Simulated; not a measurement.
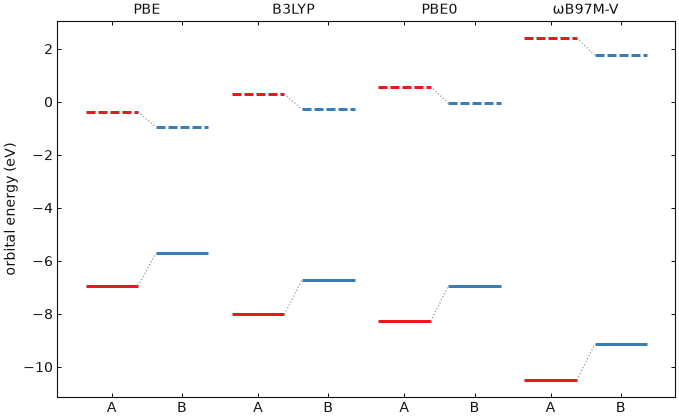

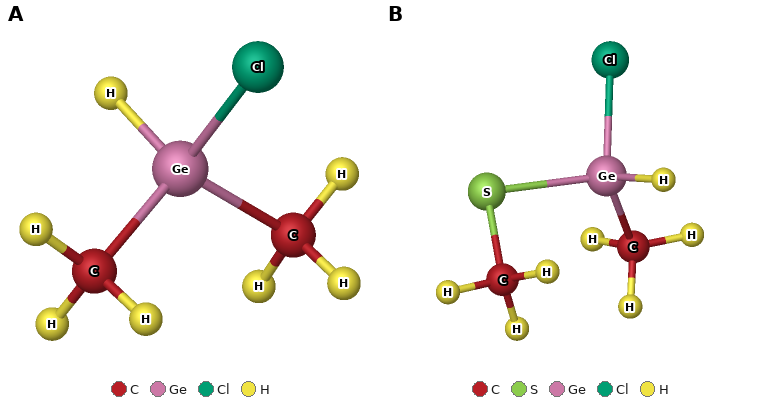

One change: A, C₂H₇ClGe (SMILES [CH3][GeH]([CH3])[Cl]), becomes B, C₂H₇ClGeS (SMILES C[S][Ge@@H]([CH3])[Cl]). CH₃ on Ge is replaced by CH₃S (bound through S). HOMO (solid) and LUMO (dashed) computed in def2-TZVPP at PBE0-D4/def2-TZVP geometries, both minima by their frequencies, gas phase. Empty levels above zero depend strongly on the basis.

### What does the change do to HOMO and LUMO?

PBE: the HOMO rises by 1.21 eV, the LUMO falls by 0.56 eV, and the separation goes from 6.55 to 4.77 eV. B3LYP: the HOMO rises by 1.30 eV, the LUMO falls by 0.58 eV, and the separation goes from 8.32 to 6.43 eV. PBE0: the HOMO rises by 1.32 eV, the LUMO falls by 0.63 eV, and the separation goes from 8.85 to 6.90 eV. ωB97M-V: the HOMO rises by 1.34 eV, the LUMO falls by 0.63 eV, and the separation goes from 12.89 to 10.92 eV.

### Do the functionals agree on the effect?

They agree on the direction for both levels; the HOMO shift lies between 1.21 and 1.34 eV and the LUMO shift between −0.63 and −0.56 eV, while the separations themselves differ by up to 6.3 eV between functionals.

Known limits of this run: one conformer of each flexible molecule.
